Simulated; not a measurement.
# Band structure of 1T-TiO₂ bilayer

1T-TiO₂ bilayer; a = 2.935 Å in the plane. These bands were computed with LDA (a plane-wave cutoff of 420 eV and 18 × 18 × 1 k-points). Zero is the top of the valence band.

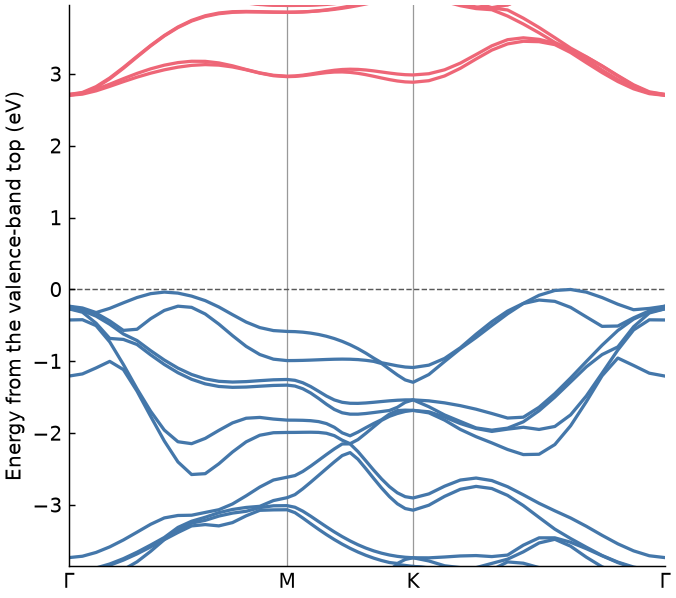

**Where on the path does the valence band peak?** Between Γ and K (about 37 % of the way from Γ).

**Where does the lowest empty state lie?** At Γ.

**Is the gap on this path direct, and how large is it?** Indirect, 2.70 eV; the smallest vertical gap is 2.94 eV.

LDA as a rule gives too small a gap, so the measured one is probably larger.

Measured cost: 48 s on 2 threads of Arm Neoverse V1, shared host (SCF, bands and DOS, LDA, TiO2, 6 atoms, k-mesh 18×18×1, cutoff 420 eV).
